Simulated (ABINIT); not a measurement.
# Infrared and Raman spectrum of CsH from first principles

CsH (space group F4̄3m, No. 216), a = 6.685 Å. Zone-centre modes computed with LDA in ABINIT (a plane-wave cutoff of 844 eV and 4 × 4 × 4 k-points), at the computed lattice constants. Each line is drawn with a width of 8 cm⁻¹, chosen for the plot; the lines are those of transverse modes, and the longitudinal ones of polar modes lie higher.

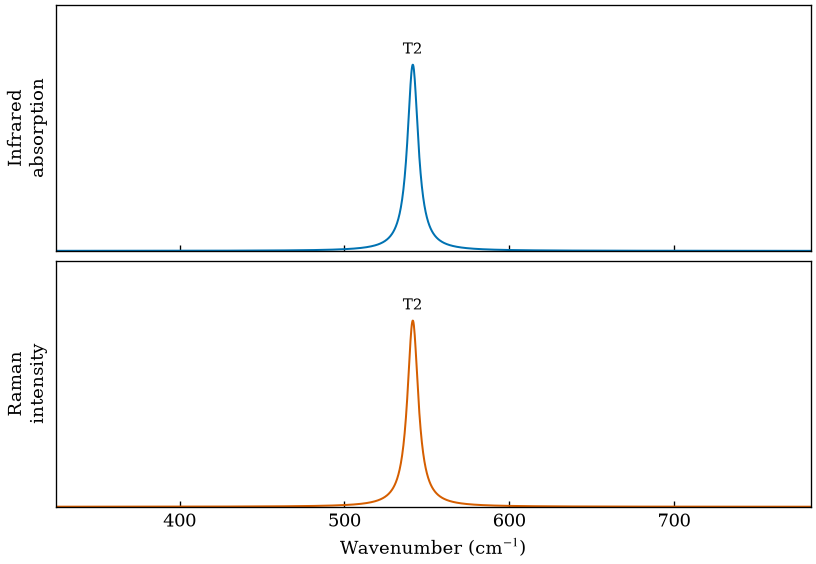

With two atoms in the primitive cell there are 3 optical modes. The two transverse ones lie at 541.5 cm⁻¹; the longitudinal one is lifted by its electric field. The crystal lacks a centre of inversion, which lets a mode appear in both spectra: 542 cm⁻¹. The vibrations raise the dielectric constant from 2.87 (electrons alone) to 5.07. By the Lyddane–Sachs–Teller relation the longitudinal partner of the single infrared mode then lies at 719 cm⁻¹.

This is a hypothetical crystal: its structure was drawn up for calculations, not measured.

Wall times in the study that this comes from, which may hold more runs than are used here (ABINIT, LDA, CsH, 2 atoms, k-mesh 4×4×4, cutoff 31 Ha), on shared hosts:

| run | hardware | wall time |
| --- | --- | --- |
| single point | 4 MPI ranks of Arm Neoverse V2 | 5.2 s |
| zone-centre linear response | 4 MPI ranks of Arm Neoverse V2 | 3.9 min |
| zone-centre analysis | 1 thread of Arm Neoverse V2 | 0.72 s |

Each time is that of one step. Some steps read the files of earlier runs, which need not all be listed here.
